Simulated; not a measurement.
# Geometry relaxation of LaPt$_{3}$P (part 1 of 2)

LaPt$_{3}$P (P4/nmm, 10 atoms in the cell), computed with DFT PBE+D3(BJ), scalar-relativistic, plane waves, PAW, no spin polarisation.

The structure was built on a prototype by a generator; it need not be a known phase.

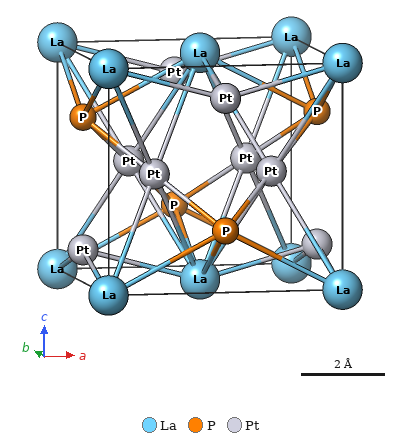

*The input geometry (ball-and-stick view of the cell of the calculation, seen slightly off an axis).*

### The input
```yaml
crystal:
  lattice:
    - [5.8174437305, 0.0, 0.0]
    - [0.0, 5.8174437305, 0.0]
    - [0.0, 0.0, 5.5391637801]
  atoms:
    - { symbol: La, position: [0.0, 0.0, 0.0] }
    - { symbol: La, position: [0.5, 0.5, 0.0] }
    - { symbol: P, position: [0.0, 0.5, 0.728447299] }
    - { symbol: P, position: [0.5, 0.0, 0.271552701] }
    - { symbol: Pt, position: [0.0, 0.5, 0.1429133212] }
    - { symbol: Pt, position: [0.5, 0.0, 0.8570866788] }
    - { symbol: Pt, position: [0.25, 0.25, 0.5] }
    - { symbol: Pt, position: [0.25, 0.75, 0.5] }
    - { symbol: Pt, position: [0.75, 0.75, 0.5] }
    - { symbol: Pt, position: [0.75, 0.25, 0.5] }
basis:
  ecutwfc: 420
kpoints:
  mp_grid: { grid: [6, 6, 6] }
hamiltonian:
  xc: pbe
  dispersion: d3bj
scf:
  occupations: { method: gaussian, width: 0.1 }
output:
  forces: true
  stress: true
  eigenvalues: true
  write_density: true
  write_potential: true
  elf: true
  volumetric_format: npy
relax:
  adjacent_minimum: "off"
  f_tol: 0.005
  max_steps: 50
  cell: { stress_tol: 0.05 }
```

Run on 4 threads of Arm Neoverse V1, 24 GiB of memory available, shared host.

Command:
```bash
dft run input.yaml --threads 4 --pin off --max-ram 10240MiB --backend cpu --events-out ev --progress --plain --runs-dir out
```

### Output
```
Engine: dft, aarch64-unknown-linux-gnu
Pseudopotentials: kind: paw
Pseudopotential: La, paw, valence charge 11, recommended cutoff 420 eV (normal), La.paw
Pseudopotential: P, paw, valence charge 5, recommended cutoff 420 eV (normal), P.paw
Pseudopotential: Pt, paw, valence charge 18, recommended cutoff 420 eV (normal), Pt.paw
Functional definition: PBE
  parameter kappa = 0.804
  parameter beta = 0.06672455060314922
  exchange = pbe_x(kappa = kappa, mu = beta*pi^2/3)
  correlation = pbe_c(beta = beta)
Crystal: 10 atoms, lattice volume = 187.460 Å³
Basis set: ecut = 420 eV, 3687 PW (Γ), exchange–correlation on 80×80×80 points (8 copies of the dense FFT grid, shifted against one another)
Bands: 84, of which v1, the nominal top of the filled ones, is band 70 counted from 1 (69 counted from 0)
Symmetry: 16 space group operations
Space group: P4/nmm (ITA 129), of the structure as read, at distance tolerance 5.7e-5 Å
k-points: 40 of 216
Non-local potential: La, projectors of the file, l = 0: 3, l = 1: 2, l = 2: 2, l = 3: 3
Non-local potential: P, projectors of the file, l = 0: 2, l = 1: 2, l = 2: 2
Non-local potential: Pt, projectors of the file, l = 0: 3, l = 1: 2, l = 2: 2, l = 3: 1
PAW form: soft (Blöchl's): semilocal exchange-correlation on the pseudo side does not see the compensation charge
PAW one-centre angular grid: La, 590 points (default); XC on 64 Gauss nodes
PAW one-centre angular grid: P, 110 points (default); XC on 64 Gauss nodes
PAW one-centre angular grid: Pt, 590 points (default); XC on 64 Gauss nodes
Initial density: superposition of atomic densities (neutral atoms: chi_scale 0, normalization atom), corrected by the library's trained network
Initial wavefunctions: pseudopotential atomic-orbital guess
Functional: x = pbe(κ = 0.804, μ = 0.2195149727645171), c = pbe(β = 0.06672455060314922)
SCF iter   1: F=—  HF=-89166.161137 eV  |F-HF|=—  |Δ(HF+E_count)|=         —  Δρ=4.18e-3  dr2=2.08e-2  ethr=1.77e-3  ⟨swp⟩=6.6  Hψ=12363  notcnv=0
preconditioner: auto → Kerker (q_TF=auto, 2.599 Å⁻¹)  [metal: Δε(μ)=0.087 eV  Ē_g=7.560 eV  σ=0.100 eV  W_gap=0.44  n_scr=56 (ndim 8)  ℏωp=25.4 eV  f_vac=0.000  D(μ)=2.53/eV (n_scr^D=10)]
SCF iter   2: F=—  HF=-89166.159775 eV  |F-HF|=—  |Δ(HF+E_count)|=   1.36e-3  Δρ=2.20e-3  dr2=6.48e-3  ethr=1.49e-5  ⟨swp⟩=2.3  Hψ=6773  notcnv=0  defer=3
SCF iter   3: F=—  HF=-89166.160116 eV  |F-HF|=—  |Δ(HF+E_count)|=   3.41e-4  Δρ=7.90e-4  dr2=1.24e-3  ethr=4.63e-6  ⟨swp⟩=2.0  Hψ=4335  notcnv=0  defer=3
SCF iter   4: F=—  HF=-89166.160059 eV  |F-HF|=—  |Δ(HF+E_count)|=   5.66e-5  Δρ=2.42e-4  dr2=1.63e-4  ethr=8.83e-7  ⟨swp⟩=2.0  Hψ=4502  notcnv=0  defer=3
SCF iter   5: F=—  HF=-89166.160045 eV  |F-HF|=—  |Δ(HF+E_count)|=   1.41e-5  Δρ=1.06e-4  dr2=4.28e-5  ethr=1.17e-7  ⟨swp⟩=2.0  Hψ=4451  notcnv=0  defer=3
SCF iter   6: F=—  HF=-89166.159975 eV  |F-HF|=—  |Δ(HF+E_count)|=   7.02e-5  Δρ=3.99e-5  dr2=3.69e-6  ethr=3.06e-8  ⟨swp⟩=2.0  Hψ=5256  notcnv=0  defer=3
SCF iter   7: F=—  HF=-89166.159974 eV  |F-HF|=—  |Δ(HF+E_count)|=   5.31e-7  Δρ=1.19e-5  dr2=6.64e-7  ethr=2.63e-9  ⟨swp⟩=2.0  Hψ=5163  notcnv=0  defer=3
SCF iter   8: F=-89166.159974 eV  HF=-89166.159974 eV  |F-HF|=1.71e-8  |Δ(HF+E_count)|=   6.40e-8  Δρ=2.64e-6  dr2=3.09e-8  ethr=7.14e-11  ⟨swp⟩=14.3  Hψ=29834  notcnv=0
SCF 1 converged in 8 iterations: F = -89166.159974 eV  dr2 = 3.09e-8
  greatest PAW one-centre occupation: 1.000 electrons in one spin orbital (limit 2), on the Pt atom at site 5 (counted from 0), in its partial waves of l = 0
relax step   1: F+E_penalty+E_count = -89166.15997424 eV  Δ(F+E_penalty+E_count) = +0.000e0 eV  max|allowed force component| = 6.210e-3 eV/Å  Δτ_max = 0.0000 Å  P = -5.341 GPa  Ω = 187.460 Å³  (8 SCF iters, dr2 threshold 1.00e-7 eV, accepted)
Crystal: 10 atoms, lattice volume = 172.168 Å³
Basis set: ecut = 420 eV, 3311 PW (Γ), exchange–correlation on 80×80×80 points (8 copies of the dense FFT grid, shifted against one another)
Initial density: handed on by an earlier stage of this run
Initial wavefunctions: those handed on with the density
iter 1 solved again at ethr=1.82e-3 eV; its pass at ethr=3.10e-3 eV (dr2=2.55e0 eV) is discarded
SCF iter   1: F=—  HF=-89166.349190 eV  |F-HF|=—  |Δ(HF+E_count)|=         —  Δρ=2.30e-2  dr2=2.59e0  ethr=1.82e-3  ⟨swp⟩=1.0  Hψ=17218  notcnv=0
preconditioner: auto → Kerker (q_TF=auto, 2.636 Å⁻¹)  [metal: Δε(μ)=0.028 eV  Ē_g=7.765 eV  σ=0.100 eV  W_gap=0.16  n_scr=56 (ndim 8)  ℏωp=26.5 eV  f_vac=0.000  D(μ)=4.44/eV (n_scr^D=26)]
SCF iter   2: F=—  HF=-89166.020718 eV  |F-HF|=—  |Δ(HF+E_count)|=   3.28e-1  Δρ=7.28e-3  dr2=2.09e-1  ethr=1.82e-3  ⟨swp⟩=3.4  Hψ=5194  notcnv=0  defer=6
SCF iter   3: F=—  HF=-89165.991748 eV  |F-HF|=—  |Δ(HF+E_count)|=   2.90e-2  Δρ=3.93e-3  dr2=7.26e-2  ethr=1.49e-4  ⟨swp⟩=1.8  Hψ=3865  notcnv=0  defer=231
SCF iter   4: F=—  HF=-89165.974681 eV  |F-HF|=—  |Δ(HF+E_count)|=   1.71e-2  Δρ=9.62e-4  dr2=3.05e-3  ethr=5.19e-5  ⟨swp⟩=2.0  Hψ=4859  notcnv=0  defer=248
SCF iter   5: F=—  HF=-89165.974252 eV  |F-HF|=—  |Δ(HF+E_count)|=   4.29e-4  Δρ=4.56e-4  dr2=8.49e-4  ethr=2.18e-6  ⟨swp⟩=2.0  Hψ=5699  notcnv=0  defer=248
SCF iter   6: F=—  HF=-89165.974087 eV  |F-HF|=—  |Δ(HF+E_count)|=   1.65e-4  Δρ=1.09e-4  dr2=3.45e-5  ethr=6.06e-7  ⟨swp⟩=2.1  Hψ=4881  notcnv=0  defer=256
SCF iter   7: F=—  HF=-89165.974083 eV  |F-HF|=—  |Δ(HF+E_count)|=   4.07e-6  Δρ=3.45e-5  dr2=3.74e-6  ethr=2.46e-8  ⟨swp⟩=2.0  Hψ=5093  notcnv=0  defer=256
SCF iter   8: F=-89165.974082 eV  HF=-89165.974082 eV  |F-HF|=1.55e-7  |Δ(HF+E_count)|=   4.33e-7  Δρ=1.25e-5  dr2=4.03e-7  ethr=7.14e-10  ⟨swp⟩=15.2  Hψ=31100  notcnv=0
SCF 2 converged in 8 iterations: F = -89165.974082 eV  dr2 = 4.03e-7
  Residual-converged pass: ⟨swp⟩=1.0  Hψ=3520  notcnv=0  max |occ|·‖R‖ = 7.1e-9 eV (tolerance 1.0e-8 eV)  dr2=4.03e-7  dr2_onsite=8.55e-9  max |Δocc| = 6.2e-11
relax step   2: F+E_penalty+E_count = -89165.97408194 eV  Δ(F+E_penalty+E_count) = +1.859e-1 eV  max|allowed force component| = 1.041e0 eV/Å  Δτ_max = 0.0875 Å  P = +9.264 GPa  Ω = 172.168 Å³  energy of the carried Pulay correction = +4.476e-3 eV  (8 SCF iters, dr2 threshold 1.00e-6 eV, rejected (line search))
Crystal: 10 atoms, lattice volume = 181.851 Å³
Basis set: ecut = 420 eV, 3591 PW (Γ), exchange–correlation on 80×80×80 points (8 copies of the dense FFT grid, shifted against one another)
iter 1 solved again at ethr=6.79e-4 eV; its pass at ethr=3.10e-3 eV (dr2=9.50e-1 eV) is discarded
SCF iter   1: F=—  HF=-89166.433456 eV  |F-HF|=—  |Δ(HF+E_count)|=         —  Δρ=1.38e-2  dr2=9.66e-1  ethr=6.79e-4  ⟨swp⟩=1.3  Hψ=16660  notcnv=0
preconditioner: auto → Kerker (q_TF=auto, 2.612 Å⁻¹)  [metal: Δε(μ)=0.052 eV  Ē_g=7.964 eV  σ=0.100 eV  W_gap=0.28  n_scr=56 (ndim 8)  ℏωp=25.8 eV  f_vac=0.000  D(μ)=2.28/eV (n_scr^D=6)]
SCF iter   2: F=—  HF=-89166.301158 eV  |F-HF|=—  |Δ(HF+E_count)|=   1.32e-1  Δρ=5.21e-3  dr2=1.40e-1  ethr=6.79e-4  ⟨swp⟩=4.0  Hψ=5130  notcnv=0
SCF iter   3: F=—  HF=-89166.279504 eV  |F-HF|=—  |Δ(HF+E_count)|=   2.17e-2  Δρ=2.43e-3  dr2=3.40e-2  ethr=1.00e-4  ⟨swp⟩=1.9  Hψ=3627  notcnv=0
SCF iter   4: F=—  HF=-89166.271683 eV  |F-HF|=—  |Δ(HF+E_count)|=   7.82e-3  Δρ=6.57e-4  dr2=1.26e-3  ethr=2.43e-5  ⟨swp⟩=2.5  Hψ=5810  notcnv=0  defer=9
SCF iter   5: F=—  HF=-89166.271460 eV  |F-HF|=—  |Δ(HF+E_count)|=   2.24e-4  Δρ=3.29e-4  dr2=4.26e-4  ethr=8.99e-7  ⟨swp⟩=2.0  Hψ=6059  notcnv=0  defer=12
SCF iter   6: F=—  HF=-89166.271388 eV  |F-HF|=—  |Δ(HF+E_count)|=   7.18e-5  Δρ=7.79e-5  dr2=2.07e-5  ethr=3.04e-7  ⟨swp⟩=2.0  Hψ=4540  notcnv=0  defer=12
SCF iter   7: F=—  HF=-89166.271337 eV  |F-HF|=—  |Δ(HF+E_count)|=   5.08e-5  Δρ=2.75e-5  dr2=2.85e-6  ethr=1.48e-8  ⟨swp⟩=2.0  Hψ=5040  notcnv=0  defer=12
SCF iter   8: F=—  HF=-89166.271338 eV  |F-HF|=—  |Δ(HF+E_count)|=   1.12e-6  Δρ=9.04e-6  dr2=2.24e-7  ethr=2.04e-9  ⟨swp⟩=2.0  Hψ=5174  notcnv=0  defer=21
SCF iter   9: F=—  HF=-89166.271338 eV  |F-HF|=—  |Δ(HF+E_count)|=   2.94e-8  Δρ=1.97e-6  dr2=5.48e-9  ethr=1.60e-10  ⟨swp⟩=2.0  Hψ=5481  notcnv=0  defer=21
SCF iter  10: F=—  HF=-89166.271338 eV  |F-HF|=—  |Δ(HF+E_count)|=  3.93e-10  Δρ=4.47e-7  dr2=2.43e-10  ethr=3.91e-12  ⟨swp⟩=2.0  Hψ=5601  notcnv=0  defer=21
SCF iter  11: F=-89166.271338 eV  HF=-89166.271338 eV  |F-HF|=0.00e0  |Δ(HF+E_count)|=  7.28e-11  Δρ=1.01e-7  dr2=2.06e-11  ethr=1.00e-12  ⟨swp⟩=11.2  Hψ=21572  notcnv=0
the search or the solves at the SCF's close seem to have found levels that the self-consistency loop had missed (the run counts 2). By its estimate they hold under 1e-12 electrons; where the run keeps them, the occupations were computed again with them
SCF 3 converged in 11 iterations: F = -89166.271338 eV  dr2 = 2.06e-11
relax step   3: F+E_penalty+E_count = -89166.27133822 eV  Δ(F+E_penalty+E_count) = -1.114e-1 eV  max|allowed force component| = 5.599e-2 eV/Å  Δτ_max = 0.0182 Å  P = -0.842 GPa  Ω = 181.851 Å³  energy of the carried Pulay correction = +1.599e-3 eV  (11 SCF iters, accepted)
Crystal: 10 atoms, lattice volume = 180.933 Å³
Basis set: ecut = 420 eV, 3567 PW (Γ), exchange–correlation on 80×80×80 points (8 copies of the dense FFT grid, shifted against one another)
iter 1 solved again at ethr=4.94e-6 eV; its pass at ethr=3.10e-3 eV (dr2=6.92e-3 eV) is discarded
SCF iter   1: F=—  HF=-89166.275211 eV  |F-HF|=—  |Δ(HF+E_count)|=         —  Δρ=1.19e-3  dr2=7.42e-3  ethr=4.94e-6  ⟨swp⟩=2.2  Hψ=15780  notcnv=0
preconditioner: auto → Kerker (q_TF=auto, 2.614 Å⁻¹)  [metal: Δε(μ)=0.088 eV  Ē_g=7.767 eV  σ=0.100 eV  W_gap=0.44  n_scr=56 (ndim 8)  ℏωp=25.9 eV  f_vac=0.000  D(μ)=2.56/eV (n_scr^D=18)]
SCF iter   2: F=—  HF=-89166.274184 eV  |F-HF|=—  |Δ(HF+E_count)|=   1.03e-3  Δρ=3.58e-4  dr2=7.18e-4  ethr=4.94e-6  ⟨swp⟩=2.0  Hψ=4349  notcnv=0
SCF iter   3: F=—  HF=-89166.274022 eV  |F-HF|=—  |Δ(HF+E_count)|=   1.62e-4  Δρ=1.93e-4  dr2=2.21e-4  ethr=5.13e-7  ⟨swp⟩=1.4  Hψ=3447  notcnv=0
SCF iter   4: F=—  HF=-89166.273968 eV  |F-HF|=—  |Δ(HF+E_count)|=   5.42e-5  Δρ=4.71e-5  dr2=7.64e-6  ethr=1.58e-7  ⟨swp⟩=2.0  Hψ=5059  notcnv=0
SCF iter   5: F=—  HF=-89166.273967 eV  |F-HF|=—  |Δ(HF+E_count)|=   1.45e-6  Δρ=2.85e-5  dr2=3.00e-6  ethr=7.14e-10  ⟨swp⟩=14.0  Hψ=34692  notcnv=0
SCF iter   6: F=-89166.273966 eV  HF=-89166.273966 eV  |F-HF|=6.42e-8  |Δ(HF+E_count)|=   3.80e-7  Δρ=7.60e-6  dr2=1.32e-7  ethr=7.14e-10  ⟨swp⟩=7.8  Hψ=25093  notcnv=0
SCF 4 converged in 6 iterations: F = -89166.273966 eV  dr2 = 1.32e-7
relax step   4: F+E_penalty+E_count = -89166.27396626 eV  Δ(F+E_penalty+E_count) = -2.628e-3 eV  max|allowed force component| = 4.021e-2 eV/Å  Δτ_max = 0.0013 Å  P = +0.012 GPa  Ω = 180.933 Å³  energy of the carried Pulay correction = +1.865e-3 eV  (6 SCF iters, dr2 threshold 1.00e-6 eV, accepted)
Crystal: 10 atoms, lattice volume = 180.979 Å³
iter 1 solved again at ethr=9.71e-8 eV; its pass at ethr=3.10e-3 eV (dr2=1.36e-4 eV) is discarded
SCF iter   1: F=—  HF=-89166.274172 eV  |F-HF|=—  |Δ(HF+E_count)|=         —  Δρ=2.71e-4  dr2=1.27e-4  ethr=9.71e-8  ⟨swp⟩=3.0  Hψ=15947  notcnv=0
preconditioner: auto → Kerker (q_TF=auto, 2.614 Å⁻¹)  [metal: Δε(μ)=0.094 eV  Ē_g=7.787 eV  σ=0.100 eV  W_gap=0.46  n_scr=56 (ndim 8)  ℏωp=25.9 eV  f_vac=0.000  D(μ)=2.50/eV (n_scr^D=10)]
SCF iter   2: F=—  HF=-89166.274165 eV  |F-HF|=—  |Δ(HF+E_count)|=   7.58e-6  Δρ=1.41e-4  dr2=2.67e-5  ethr=9.05e-8  ⟨swp⟩=1.9  Hψ=3920  notcnv=0
SCF iter   3: F=—  HF=-89166.274088 eV  |F-HF|=—  |Δ(HF+E_count)|=   7.64e-5  Δρ=3.81e-5  dr2=5.03e-6  ethr=1.91e-8  ⟨swp⟩=2.0  Hψ=5378  notcnv=0
SCF iter   4: F=—  HF=-89166.274088 eV  |F-HF|=—  |Δ(HF+E_count)|=   7.94e-7  Δρ=8.10e-6  dr2=2.06e-7  ethr=3.59e-9  ⟨swp⟩=2.0  Hψ=4944  notcnv=0
SCF iter   5: F=-89166.274088 eV  HF=-89166.274088 eV  |F-HF|=1.70e-8  |Δ(HF+E_count)|=   4.20e-8  Δρ=2.62e-6  dr2=2.39e-8  ethr=7.22e-11  ⟨swp⟩=10.3  Hψ=26733  notcnv=0
SCF 5 converged in 5 iterations: F = -89166.274088 eV  dr2 = 2.39e-8
relax step   5: F+E_penalty+E_count = -89166.27408758 eV  Δ(F+E_penalty+E_count) = -1.213e-4 eV  max|allowed force component| = 1.016e-2 eV/Å  Δτ_max = 0.0030 Å  P = +0.005 GPa  Ω = 180.979 Å³  energy of the carried Pulay correction = +1.852e-3 eV  (5 SCF iters, dr2 threshold 1.01e-7 eV, accepted)
Crystal: 10 atoms, lattice volume = 180.977 Å³
iter 1 solved again at ethr=2.10e-9 eV; its pass at ethr=3.10e-3 eV (dr2=2.95e-6 eV) is discarded
SCF iter   1: F=—  HF=-89166.274150 eV  |F-HF|=—  |Δ(HF+E_count)|=         —  Δρ=5.44e-5  dr2=3.77e-6  ethr=2.10e-9  ⟨swp⟩=3.0  Hψ=14538  notcnv=0
preconditioner: auto → Kerker (q_TF=auto, 2.614 Å⁻¹)  [metal: Δε(μ)=0.093 eV  Ē_g=7.785 eV  σ=0.100 eV  W_gap=0.46  n_scr=56 (ndim 8)  ℏωp=25.9 eV  f_vac=0.000  D(μ)=2.50/eV (n_scr^D=10)]
SCF iter   2: F=—  HF=-89166.274094 eV  |F-HF|=—  |Δ(HF+E_count)|=   5.67e-5  Δρ=3.03e-5  dr2=1.13e-6  ethr=2.10e-9  ⟨swp⟩=2.0  Hψ=4664  notcnv=0
SCF iter   3: F=—  HF=-89166.274094 eV  |F-HF|=—  |Δ(HF+E_count)|=   2.28e-7  Δρ=7.75e-6  dr2=1.38e-7  ethr=8.09e-10  ⟨swp⟩=2.0  Hψ=5412  notcnv=0
SCF iter   4: F=—  HF=-89166.274094 eV  |F-HF|=—  |Δ(HF+E_count)|=   2.21e-8  Δρ=1.68e-6  dr2=7.14e-9  ethr=9.85e-11  ⟨swp⟩=2.0  Hψ=5426  notcnv=0
SCF iter   5: F=-89166.274094 eV  HF=-89166.274094 eV  |F-HF|=1.41e-9  |Δ(HF+E_count)|=  5.82e-10  Δρ=6.65e-7  dr2=1.96e-9  ethr=4.61e-12  ⟨swp⟩=8.6  Hψ=22190  notcnv=0
SCF 6 converged in 5 iterations: F = -89166.274094 eV  dr2 = 1.96e-9
relax step   6: F+E_penalty+E_count = -89166.27409352 eV  Δ(F+E_penalty+E_count) = -5.935e-6 eV  max|allowed force component| = 6.128e-3 eV/Å  Δτ_max = 0.0010 Å  P = -0.002 GPa  Ω = 180.977 Å³  energy of the carried Pulay correction = +1.852e-3 eV  (5 SCF iters, dr2 threshold 6.45e-9 eV, accepted)
iter 1 solved again at ethr=3.40e-10 eV; its pass at ethr=3.10e-3 eV (dr2=4.77e-7 eV) is discarded
SCF iter   1: F=—  HF=-89166.274151 eV  |F-HF|=—  |Δ(HF+E_count)|=         —  Δρ=1.81e-5  dr2=5.42e-7  ethr=3.40e-10  ⟨swp⟩=3.0  Hψ=16419  notcnv=0
SCF iter   2: F=—  HF=-89166.274095 eV  |F-HF|=—  |Δ(HF+E_count)|=   5.63e-5  Δρ=8.70e-6  dr2=7.89e-8  ethr=3.40e-10  ⟨swp⟩=2.0  Hψ=4696  notcnv=0
SCF iter   3: F=—  HF=-89166.274095 eV  |F-HF|=—  |Δ(HF+E_count)|=   8.03e-9  Δρ=3.51e-6  dr2=1.45e-8  ethr=5.63e-11  ⟨swp⟩=2.5  Hψ=5700  notcnv=0
SCF iter   4: F=-89166.274095 eV  HF=-89166.274095 eV  |F-HF|=3.06e-10  |Δ(HF+E_count)|=   2.18e-9  Δρ=6.12e-7  dr2=7.22e-10  ethr=1.68e-12  ⟨swp⟩=7.3  Hψ=22715  notcnv=0
SCF 7 converged in 4 iterations: F = -89166.274095 eV  dr2 = 7.22e-10
relax step   7: F+E_penalty+E_count = -89166.27409494 eV  Δ(F+E_penalty+E_count) = -1.426e-6 eV  max|allowed force component| = 7.912e-4 eV/Å  Δτ_max = 0.0003 Å  P = -0.001 GPa  Ω = 180.979 Å³  energy of the carried Pulay correction = +1.852e-3 eV  (4 SCF iters, dr2 threshold 2.35e-9 eV, accepted)
Initial wavefunctions: pseudopotential atomic-orbital guess (no wavefunctions were taken with the density)
iter 1 solved again at ethr=6.29e-7 eV; its pass at ethr=3.10e-3 eV (dr2=8.81e-4 eV) is discarded
SCF iter   1: F=—  HF=-89166.272174 eV  |F-HF|=—  |Δ(HF+E_count)|=         —  Δρ=8.34e-5  dr2=2.14e-6  ethr=6.29e-7  ⟨swp⟩=3.3  Hψ=21575  notcnv=0
SCF iter   2: F=—  HF=-89166.272115 eV  |F-HF|=—  |Δ(HF+E_count)|=   5.84e-5  Δρ=4.31e-5  dr2=5.29e-7  ethr=1.53e-9  ⟨swp⟩=2.3  Hψ=6210  notcnv=0
SCF iter   3: F=—  HF=-89166.272115 eV  |F-HF|=—  |Δ(HF+E_count)|=   2.66e-7  Δρ=3.20e-6  dr2=9.19e-9  ethr=3.78e-10  ⟨swp⟩=2.4  Hψ=6224  notcnv=0
SCF iter   4: F=—  HF=-89166.272115 eV  |F-HF|=—  |Δ(HF+E_count)|=   2.50e-9  Δρ=8.74e-7  dr2=3.87e-10  ethr=6.56e-12  ⟨swp⟩=2.0  Hψ=6235  notcnv=0
SCF iter   5: F=-89166.272115 eV  HF=-89166.272115 eV  |F-HF|=1.46e-11  |Δ(HF+E_count)|=  3.20e-10  Δρ=1.48e-7  dr2=3.18e-11  ethr=1.00e-12  ⟨swp⟩=11.6  Hψ=20262  notcnv=0
SCF 8 converged in 5 iterations: F = -89166.272115 eV  dr2 = 3.18e-11
relax step   8: F+E_penalty+E_count = -89166.27211545 eV  Δ(F+E_penalty+E_count) = +1.979e-3 eV  max|allowed force component| = 8.603e-4 eV/Å  Δτ_max = 0.0000 Å  P = +0.005 GPa  Ω = 180.979 Å³  stress off target by 7.07e-3 GPa  SCF on the basis re-selected at this cell (its energy is not comparable with the rows above)  (5 SCF iters)
```

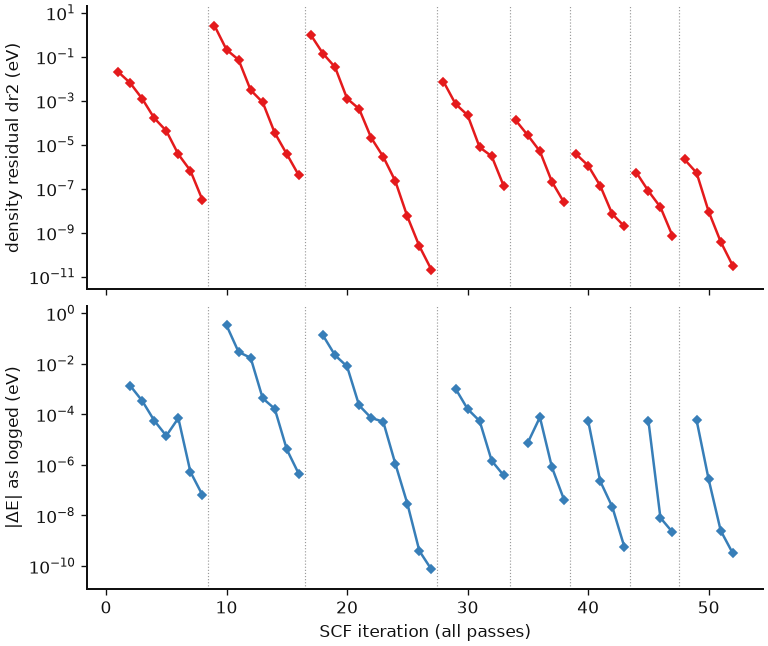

*Convergence of the self-consistent field: density residual dr2 and size of the energy change against the SCF iteration. The dotted lines part the SCF passes of the relaxation: geometry steps, rejected trials and re-solves on a re-selected basis.*

The 8 passes take 4 to 11 iterations each, 52 in all.

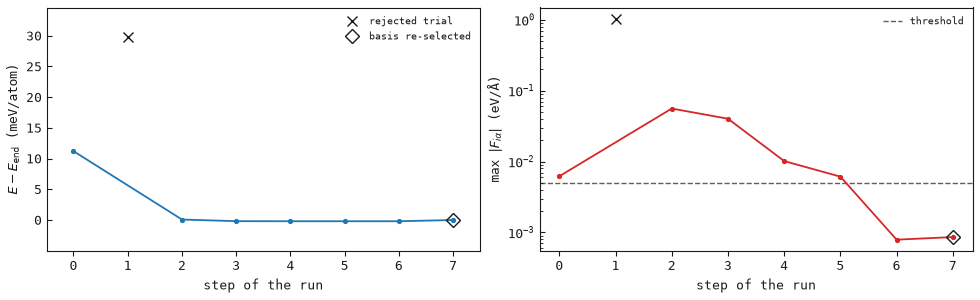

*Progress of the relaxation, step by step (the first geometry is step 0 here and step 1 in the log).*

The PBE+D3(BJ) cell relaxation behind this (10 atoms in its input) took 2.3 min on 4 threads of Arm Neoverse V1. The machine was shared, so the time is rough. The program was a development build.
